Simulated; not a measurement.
CH8ClPSi2

```xyz
13

P    -0.4951    2.7573    1.4993
Si   -0.8799    1.2077   -0.1519
Si    0.6938   -0.5286    0.0971
C     0.2455   -2.0002   -1.0496
Cl    0.0894   -1.4183   -2.7629
H    -1.0320    1.8960    2.5306
H    -1.7663    3.4194    1.2981
H    -2.2764    0.6257   -0.1143
H    -0.6821    1.9003   -1.4776
H     2.0833   -0.0492   -0.2437
H     0.6963   -1.0405    1.5232
H     1.0225   -2.7895   -1.0393
H    -0.7245   -2.4547   -0.7681
```

Level of theory: RKS PBE-D4/cc-pVDZ.

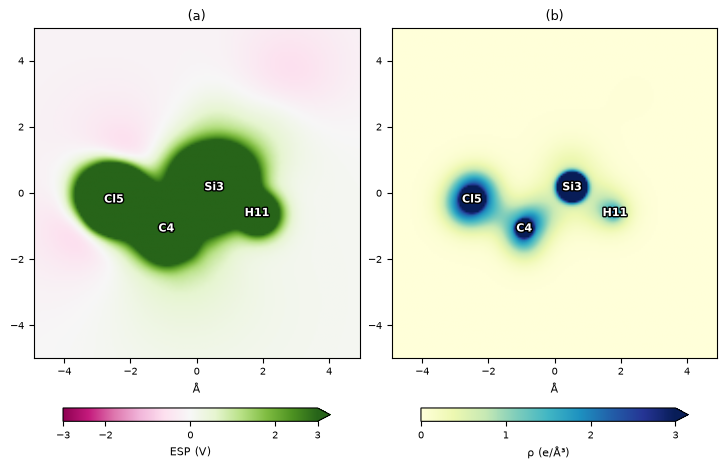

Figure 1. (a) electrostatic potential; (b) total electron density on the plane of atoms C4, Si3 and H11.

### What does the map show?

Atoms in the plane: Si, C, Cl and H.
C–Cl (1.82 Å): the density is about 1.2 e/Å³ at the midpoint.
C–Si (1.92 Å): the density is about 0.86 e/Å³ at the midpoint.
Si–H (1.52 Å): ρ at the midpoint is about 0.71 e/Å³.
In this plane, outside the dense part of the molecule, the potential is most negative (−0.6 V) near Cl5.

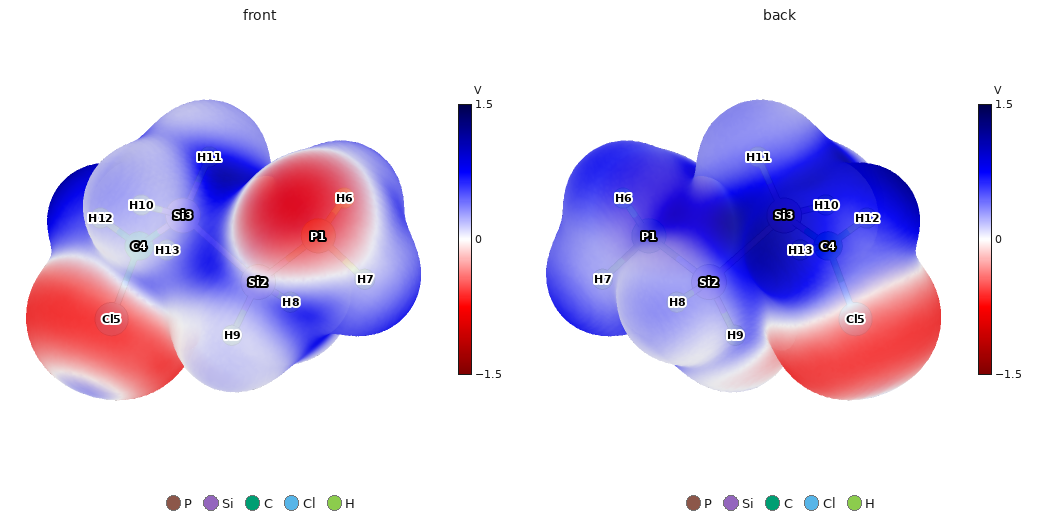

Figure 2. The molecular electrostatic potential painted on the density surface at 0.002 e/bohr³, seen from the front and from behind; the colour scale runs from red (negative) to blue (positive).

### Which sites attract a positive test charge, and which a negative one?

A positive charge is drawn to the negative regions and a negative charge to the positive ones. The most negative region (about −0.7 V) lies over P1, the most positive (about +1.1 V) over Si3, H12 and H13. Cl5 shows a σ-hole: about +0.3 V at the tip opposite its bond, against about −0.4 V on its flanks.

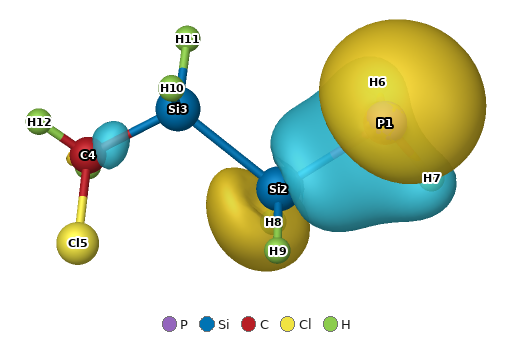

Figure 3. The HOMO at ±0.08 Å⁻³ᐟ² (yellow and cyan are the two phases), seen at a tilt.

### Where does this orbital lie, and at what energy?

It lies mainly on P1 (about 70 %) and Si2 (about 15 %); largely a lone pair of P1. Its energy is −6.48 eV.

Run time: the PBE-D4/cc-pVDZ relaxation behind this (13 atoms in its input) took 61 s of wall time on 2 threads of Arm Neoverse V2, with a peak memory of 0.2 GiB. Command: `dft run input.yaml --threads 2 --pin off --max-ram 3072MiB --backend cpu --events-out ev --progress --plain --runs-dir out`. The host was shared, so the time is rough. The program was a development build.
